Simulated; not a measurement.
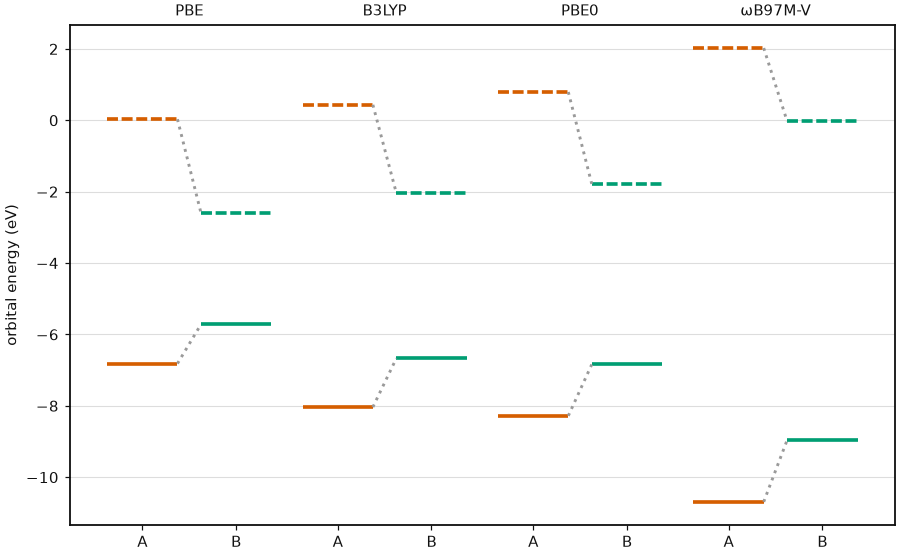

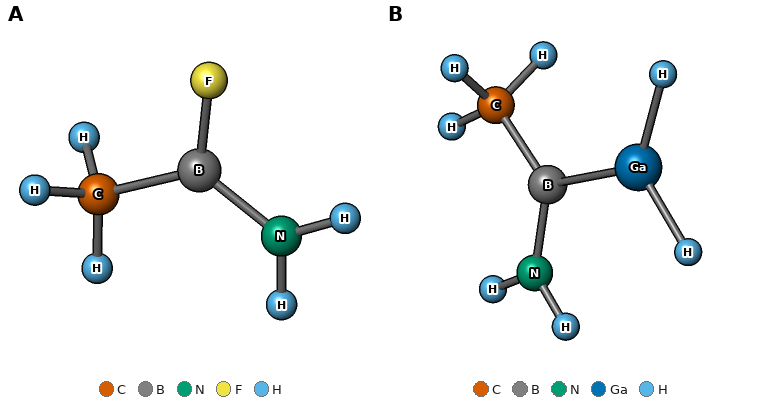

One change: A, CH₅BFN (SMILES CB(N)F), becomes B, CH₇BGaN (SMILES C[B](N)[GaH2]). F on B is replaced by GaH₂. HOMO (solid) and LUMO (dashed) computed in def2-TZVPP at PBE0-D4/def2-TZVP geometries, both minima by their frequencies, gas phase. Empty levels above zero depend strongly on the basis.

> What does the change do to HOMO and LUMO?

PBE: the HOMO rises by 1.10 eV, the LUMO falls by 2.62 eV, and the separation goes from 6.85 to 3.14 eV. B3LYP: the HOMO rises by 1.36 eV, the LUMO falls by 2.47 eV, and the separation goes from 8.47 to 4.64 eV. PBE0: the HOMO rises by 1.44 eV, the LUMO falls by 2.57 eV, and the separation goes from 9.07 to 5.06 eV. ωB97M-V: the HOMO rises by 1.73 eV, the LUMO falls by 2.05 eV, and the separation goes from 12.71 to 8.93 eV.

> Do the functionals agree on the effect?

They agree on the direction for both levels; the HOMO shift lies between 1.10 and 1.73 eV and the LUMO shift between −2.62 and −2.05 eV, while the separations themselves differ by up to 5.9 eV between functionals.
